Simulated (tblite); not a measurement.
Geometry relaxation of C3H10O2SSi

C3H10O2SSi, computed with GFN2-xTB geometry optimisation, gas phase (tblite 0.8.0).

It belongs to a series of runs on one base structure; here: O inserted into a C-Si bond.

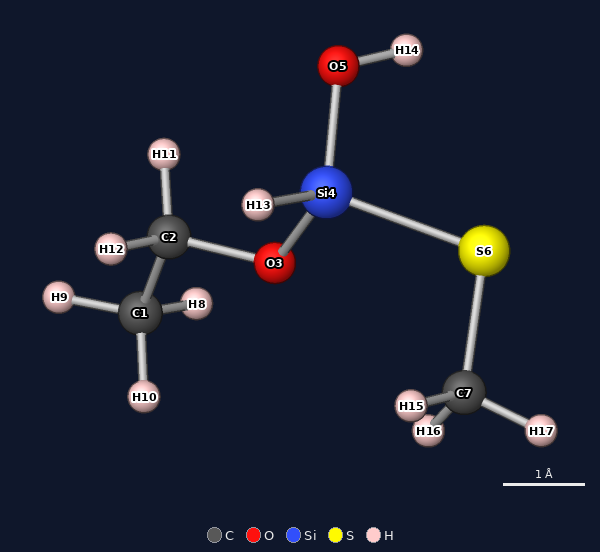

Figure 1. The starting structure (ball-and-stick view, seen at a tilt; atoms are numbered from 1 in the order of the input).

### Results in brief

| quantity | value |
| --- | --- |
| outcome | converged |
| total energy | −673.4579 eV |
| hardware | 1 CPU thread, shared host |
| wall time | 1.1 s |
| peak memory | 0.18 GiB |

### Input file
```
{"job": {"kind": "relax", "xc": "GFN2-xTB", "basis": "xTB"}, "charge": 0, "multiplicity": 1}
C     -2.327800    -1.421700    -0.150500
C     -1.706200    -0.076600     0.176900
O     -0.397400    -0.047400    -0.397800
Si     0.526200     1.311300    -0.176300
O     -0.189200     2.610400    -0.868500
S      2.363600     1.008700    -1.196000
C      2.986400    -0.529800    -0.491700
H     -2.402800    -1.544500    -1.230200
H     -3.332900    -1.497900     0.284100
H     -1.727800    -2.244100     0.234900
H     -2.331700     0.724000    -0.213800
H     -1.636300     0.017900     1.278700
H      0.749500     1.537500     1.283500
H      0.047900     2.719700    -1.813900
H      3.126100    -0.428500     0.594100
H      2.293500    -1.356400    -0.678300
H      3.951800    -0.770600    -0.939100
```

The first line tells a small driver script what to run in tblite; the rest is the geometry in Å.

Command:
```bash
OMP_NUM_THREADS=1 python <driver script> task.json out
```

### Log
```
step      E/eV     max force
  0    -673.23959    1.241
  1    -673.30873    0.675
  2    -673.33566    0.339
  3    -673.34634    0.287
  4    -673.35316    0.223
  5    -673.35842    0.232
  6    -673.36460    0.209
  7    -673.37098    0.238
  8    -673.37651    0.192
  9    -673.38062    0.149
 10    -673.38425    0.138
 11    -673.38777    0.155
 12    -673.39095    0.139
 13    -673.39370    0.124
 14    -673.39632    0.134
 15    -673.39894    0.146
 16    -673.40128    0.111
 17    -673.40319    0.101
 18    -673.40493    0.103
 19    -673.40672    0.125
 20    -673.40873    0.130
 21    -673.41106    0.124
 22    -673.41370    0.134
 23    -673.41662    0.139
 24    -673.41987    0.171
 25    -673.42334    0.161
 26    -673.42517    0.424
 27    -673.42638    0.441
 28    -673.43315    0.187
 29    -673.43722    0.109
 30    -673.44099    0.358
 31    -673.44425    0.135
 32    -673.44691    0.100
 33    -673.44808    0.090
 34    -673.44923    0.078
 35    -673.45032    0.125
 36    -673.45107    0.065
 37    -673.45153    0.043
 38    -673.45178    0.040
 39    -673.45208    0.031
 40    -673.45227    0.030
 41    -673.45238    0.021
 42    -673.45247    0.022
 43    -673.45261    0.029
 44    -673.45282    0.035
 45    -673.45305    0.034
 46    -673.45326    0.036
 47    -673.45346    0.038
 48    -673.45367    0.037
 49    -673.45393    0.036
 50    -673.45416    0.033
 51    -673.45434    0.031
 52    -673.45447    0.037
 53    -673.45460    0.029
 54    -673.45475    0.028
 55    -673.45487    0.025
 56    -673.45495    0.018
 57    -673.45502    0.026
 58    -673.45512    0.029
 59    -673.45523    0.026
 60    -673.45533    0.020
 61    -673.45541    0.021
 62    -673.45547    0.028
 63    -673.45555    0.040
 64    -673.45568    0.049
 65    -673.45585    0.045
 66    -673.45599    0.025
 67    -673.45607    0.021
 68    -673.45612    0.016
 69    -673.45616    0.021
 70    -673.45621    0.023
 71    -673.45627    0.019
 72    -673.45632    0.018
 73    -673.45636    0.022
 74    -673.45641    0.024
 75    -673.45649    0.028
 76    -673.45659    0.030
 77    -673.45667    0.028
 78    -673.45673    0.018
 79    -673.45677    0.013
 80    -673.45681    0.013
 81    -673.45684    0.012
 82    -673.45687    0.017
 83    -673.45692    0.024
 84    -673.45701    0.027
 85    -673.45716    0.033
 86    -673.45736    0.035
 87    -673.45754    0.028
 88    -673.45766    0.019
 89    -673.45772    0.028
 90    -673.45777    0.021
 91    -673.45782    0.016
 92    -673.45785    0.007
```

### Trajectory as extended XYZ (Å, eV, eV/Å), 6 of the 93 frames kept, from step=0 to step=92
```
17
Properties=species:S:1:pos:R:3:forces:R:3 step=0 energy=-673.23959
C    -2.3278   -1.4217   -0.1505   -0.4210  -0.2700  -0.0880
C    -1.7062   -0.0766    0.1769    0.4050  -0.7600   0.2210
O    -0.3974   -0.0474   -0.3978   -0.0990   1.0600   0.6370
Si    0.5262    1.3113   -0.1763   -0.5760  -0.5300   0.3490
O    -0.1892    2.6104   -0.8685    0.5610  -0.3040  -0.7370
S     2.3636    1.0087   -1.1960    0.1500   0.0480  -0.2060
C     2.9864   -0.5298   -0.4917    0.1070  -0.6550   0.5880
H    -2.4028   -1.5445   -1.2302   -0.0180   0.0290   0.0490
H    -3.3329   -1.4979    0.2841    0.2900   0.0900  -0.1280
H    -1.7278   -2.2441    0.2349    0.0560   0.1270   0.0380
H    -2.3317    0.7240   -0.2138    0.1580   0.2060  -0.0500
H    -1.6363    0.0179    1.2787    0.0790   0.1720  -0.4210
H     0.7495    1.5375    1.2835   -0.1580   0.0660  -0.7370
H     0.0479    2.7197   -1.8139   -0.3350   0.1360   0.9540
H     3.1261   -0.4285    0.5941   -0.0830   0.0880  -0.3650
H     2.2935   -1.3564   -0.6783    0.0660   0.2960  -0.0450
H     3.9518   -0.7706   -0.9391   -0.1820   0.2000  -0.0600
17
Properties=species:S:1:pos:R:3:forces:R:3 step=18 energy=-673.40493
C    -2.3213   -1.4581   -0.1697    0.0330   0.0540   0.0120
C    -1.6916   -0.1226    0.1968    0.0080   0.0090  -0.0050
O    -0.3636   -0.0424   -0.2738   -0.0050   0.0100   0.0160
Si    0.5283    1.3076   -0.2036    0.0640  -0.0290  -0.0130
O    -0.2072    2.5956   -0.8618   -0.0080  -0.0770  -0.0300
S     2.3476    0.9285   -1.2631   -0.0800   0.0080   0.0080
C     2.9762   -0.5866   -0.4729   -0.0580   0.0590  -0.0150
H    -2.3930   -1.5589   -1.2503    0.0460  -0.0300   0.0430
H    -3.3199   -1.5116    0.2586    0.0230   0.0120  -0.0360
H    -1.7274   -2.2777    0.2296    0.0120   0.0420  -0.0590
H    -2.2620    0.7064   -0.2393   -0.0210  -0.0580   0.0830
H    -1.6795    0.0007    1.2869   -0.0250   0.0260  -0.0530
H     0.7684    1.7109    1.1746    0.0410  -0.0160  -0.0240
H     0.0246    2.9323   -1.7234    0.0350   0.0100   0.0230
H     3.1036   -0.4062    0.5884   -0.0070  -0.0240   0.0300
H     2.2755   -1.3939   -0.6503   -0.0280  -0.0220   0.0330
H     3.9342   -0.8120   -0.9308   -0.0320   0.0270  -0.0110
17
Properties=species:S:1:pos:R:3:forces:R:3 step=37 energy=-673.45153
C    -2.2561   -1.4665   -0.1924    0.0170   0.0080   0.0020
C    -1.6926   -0.1264    0.2488   -0.0140   0.0160   0.0120
O    -0.3394   -0.0318   -0.1314   -0.0340   0.0210  -0.0150
Si    0.5313    1.3152   -0.2494    0.0080  -0.0130  -0.0030
O    -0.3196    2.4584   -1.0246    0.0180  -0.0020  -0.0020
S     2.2773    0.8446   -1.3798   -0.0040   0.0080   0.0010
C     2.8853   -0.6036   -0.4662    0.0120  -0.0010  -0.0160
H    -2.2426   -1.5374   -1.2767    0.0180  -0.0130   0.0010
H    -3.2793   -1.5747    0.1579    0.0170   0.0230  -0.0030
H    -1.6524   -2.2714    0.2189   -0.0050  -0.0170  -0.0070
H    -2.2504    0.6988   -0.2025   -0.0130  -0.0020  -0.0170
H    -1.7550   -0.0197    1.3374    0.0160  -0.0230   0.0240
H     0.9266    1.8111    1.0655   -0.0060  -0.0060   0.0020
H     0.1274    3.1500   -1.5040   -0.0210   0.0140  -0.0030
H     3.0262   -0.3407    0.5771   -0.0150  -0.0150  -0.0100
H     2.1724   -1.4145   -0.5695   -0.0150   0.0170   0.0370
H     3.8339   -0.8794   -0.9133    0.0210  -0.0180  -0.0030
17
Properties=species:S:1:pos:R:3:forces:R:3 step=55 energy=-673.45487
C    -2.2363   -1.4725   -0.1966    0.0050  -0.0010  -0.0050
C    -1.6868   -0.1301    0.2569   -0.0060  -0.0070  -0.0020
O    -0.3464   -0.0090   -0.1558   -0.0100  -0.0040  -0.0040
Si    0.5315    1.3317   -0.2721    0.0070  -0.0130  -0.0020
O    -0.3206    2.4757   -1.0437    0.0050   0.0000   0.0030
S     2.2753    0.8268   -1.3927   -0.0050   0.0190  -0.0160
C     2.8672   -0.6153   -0.4577   -0.0100   0.0050   0.0010
H    -2.1836   -1.5480   -1.2795    0.0030   0.0110  -0.0060
H    -3.2719   -1.5749    0.1161    0.0120   0.0070   0.0100
H    -1.6511   -2.2809    0.2344   -0.0020   0.0020   0.0090
H    -2.2711    0.6913   -0.1688    0.0120  -0.0070  -0.0020
H    -1.7231   -0.0456    1.3493    0.0010  -0.0060  -0.0050
H     0.9382    1.8222    1.0408   -0.0100   0.0080   0.0160
H     0.1088    3.2087   -1.4746    0.0080  -0.0090  -0.0030
H     3.0369   -0.3321    0.5755    0.0090   0.0100   0.0110
H     2.1281   -1.4062   -0.5181   -0.0150  -0.0060  -0.0010
H     3.7978   -0.9299   -0.9175   -0.0060  -0.0080  -0.0030
17
Properties=species:S:1:pos:R:3:forces:R:3 step=74 energy=-673.45641
C    -2.2243   -1.4801   -0.1998   -0.0050  -0.0020   0.0000
C    -1.6712   -0.1397    0.2546   -0.0080  -0.0030  -0.0010
O    -0.3390   -0.0071   -0.1777    0.0030  -0.0090   0.0010
Si    0.5311    1.3409   -0.2719   -0.0010  -0.0010   0.0050
O    -0.3094    2.4942   -1.0421    0.0020   0.0080  -0.0060
S     2.2779    0.8432   -1.3877    0.0050   0.0060   0.0050
C     2.8433   -0.6094   -0.4527    0.0020  -0.0040  -0.0010
H    -2.1641   -1.5574   -1.2824   -0.0040   0.0070   0.0070
H    -3.2625   -1.5719    0.1076   -0.0010   0.0010  -0.0050
H    -1.6527   -2.2946    0.2382    0.0180   0.0160  -0.0010
H    -2.2633    0.6829   -0.1566   -0.0130  -0.0050  -0.0060
H    -1.6924   -0.0626    1.3478    0.0000  -0.0050   0.0020
H     0.9129    1.8195    1.0535    0.0060   0.0060  -0.0030
H     0.1323    3.2101   -1.4898   -0.0060  -0.0110   0.0050
H     3.0614   -0.3167    0.5691    0.0050  -0.0030   0.0020
H     2.0699   -1.3691   -0.4753   -0.0050   0.0030   0.0020
H     3.7432   -0.9702   -0.9388    0.0010  -0.0050  -0.0040
17
Properties=species:S:1:pos:R:3:forces:R:3 step=92 energy=-673.45785
C    -2.1974   -1.4857   -0.2101   -0.0020  -0.0010  -0.0010
C    -1.6692   -0.1386    0.2528    0.0010   0.0010   0.0010
O    -0.3333    0.0091   -0.1625    0.0030  -0.0010   0.0010
Si    0.5289    1.3618   -0.2607    0.0010   0.0020   0.0050
O    -0.3109    2.5016   -1.0518    0.0020  -0.0040   0.0010
S     2.2871    0.8572   -1.3570   -0.0030   0.0010  -0.0020
C     2.8206   -0.6226   -0.4455    0.0010  -0.0020   0.0010
H    -2.1555   -1.5485   -1.2942    0.0020   0.0020  -0.0010
H    -3.2268   -1.6080    0.1149   -0.0010  -0.0060  -0.0020
H    -1.5936   -2.2876    0.2077   -0.0020   0.0020   0.0010
H    -2.2678    0.6765   -0.1641   -0.0020   0.0000  -0.0020
H    -1.7044   -0.0661    1.3459    0.0040   0.0050   0.0030
H     0.8957    1.8603    1.0614    0.0000  -0.0010   0.0020
H     0.1325    3.2145   -1.5017   -0.0020   0.0040  -0.0060
H     3.1280   -0.3369    0.5553   -0.0020  -0.0030   0.0010
H     1.9996   -1.3296   -0.4063    0.0010   0.0020  -0.0010
H     3.6596   -1.0453   -0.9878   -0.0020   0.0010   0.0000
```

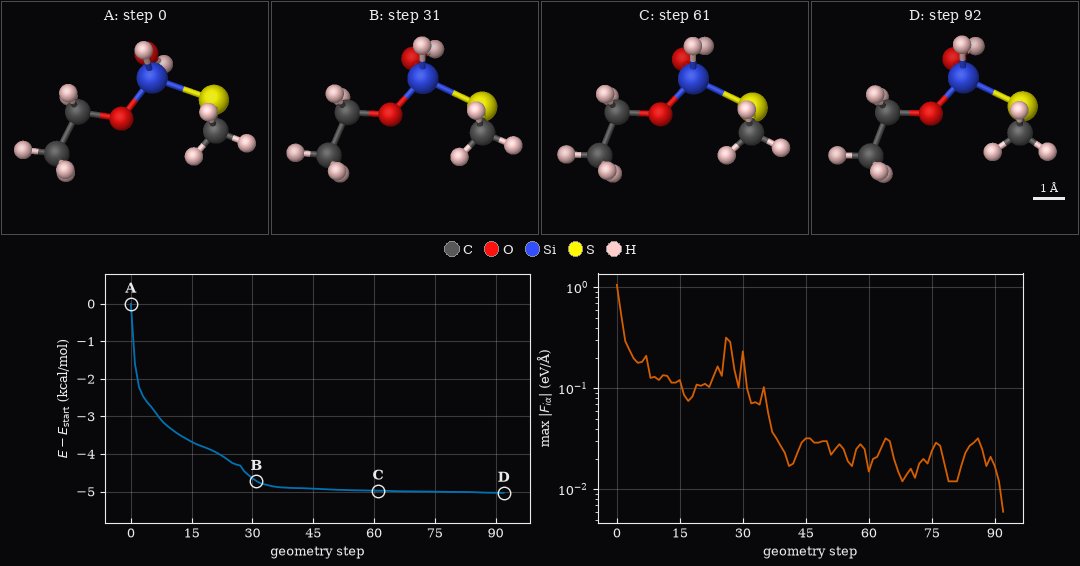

Figure 2. Frames of the relaxation (ball-and-stick view, seen at a tilt) above the curves, on which the letters mark them (steps are counted from 0).

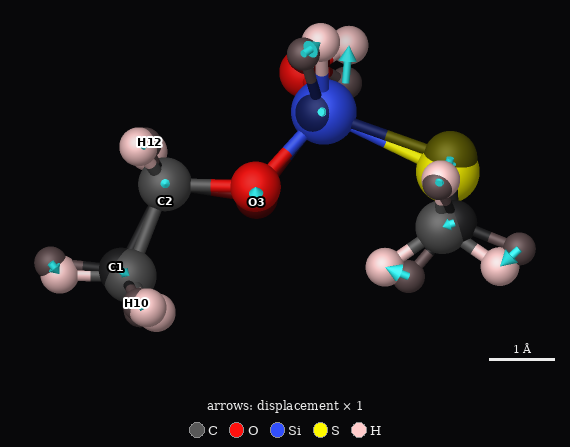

Figure 3. Start (faint) and end (solid) with the displacements as teal arrows, at true length (ball-and-stick view, seen at a tilt). The two geometries are laid on each other by the best rigid fit. The energy falls by 5.03 kcal/mol in 92 geometry steps. The largest force component goes from 1.1 to 0.006 eV/Å. The atom that moves furthest after the best rigid fit is H14 (0.59 Å). Largest moves by element: H 0.59 Å, O 0.25 Å, S 0.23 Å, C 0.20 Å, Si 0.10 Å. Distances before and after: O3–Si4 1.658 → 1.607 Å, Si4–H13 1.494 → 1.460 Å, O5–H14 0.981 → 0.952 Å, C2–O3 1.430 → 1.407 Å. Among the angles that change: C2–O3–Si4 118.2° → 128.0°, Si4–O5–H14 113.0° → 121.0°, Si4–S6–C7 103.5° → 100.2°. (Atoms are counted from 1 in the order of the input.)

Hardware used: one thread of Arm Neoverse N1. The machine was shared with other jobs.
